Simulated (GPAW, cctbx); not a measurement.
# How the cutoff changes the density of RbMnF₃

RbMnF₃, cubic, space group Pm3̄m (No. 221), with a = 4.287 Å. Three structure factors of the conventional cell, by PBE in GPAW, with cutoffs from 250 eV to 750 eV on a 5 × 5 × 5 mesh. The cell and the atoms were relaxed with PBE first.

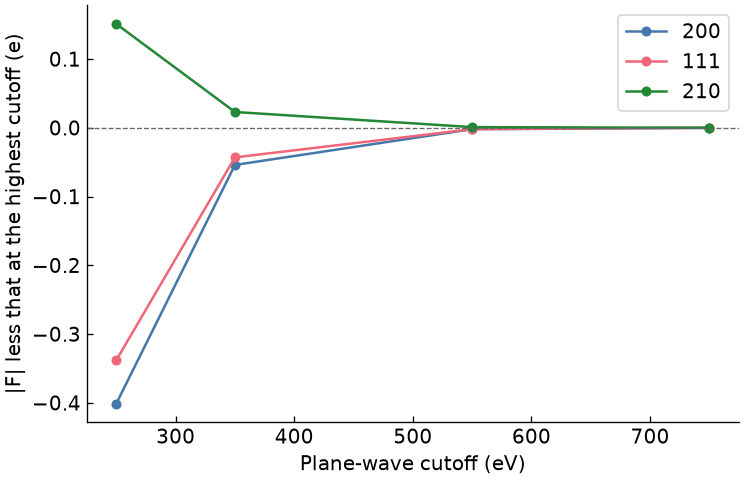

At 250 eV the worst of the three is off by 0.401 e from the last run. From 550 eV on, all three stay within 0.005 e of it. Bonding changes these structure factors by 0.68, 0.56 and 0.28 e, against which the error of the coarsest run isn't small.

Unless a measurement is named, the values are calculated.

Measured cost of the runs behind these results (RbMnF3), on shared hosts:

| program | run | level | atoms | k-mesh | cutoff | hardware | runs | wall time |
| --- | --- | --- | --- | --- | --- | --- | --- | --- |
| GPAW | SCF and density | PBE, spin-polarised | 5 | 5×5×5 | 550 eV | 4 MPI ranks of Intel Xeon at 2.60GHz (Ice Lake) | 1 | 13 s |
| cctbx | structure factors | – | – | – | – | 1 thread of Intel Xeon at 2.60GHz (Ice Lake) | 4 | 0.24 to 0.29 s each |
| GPAW | SCF and density | PBE, spin-polarised | 5 | 5×5×5 | 250 eV | 4 MPI ranks of Intel Xeon at 2.60GHz (Ice Lake) | 1 | 7.6 s |
| GPAW | SCF and density | PBE, spin-polarised | 5 | 5×5×5 | 350 eV | 4 MPI ranks of Intel Xeon at 2.60GHz (Ice Lake) | 1 | 9.7 s |
| GPAW | SCF and density | PBE, spin-polarised | 5 | 5×5×5 | 750 eV | 4 MPI ranks of Intel Xeon at 2.60GHz (Ice Lake) | 1 | 16 s |

Each time is that of one step. Some steps read the files of earlier runs, which need not all be listed here.
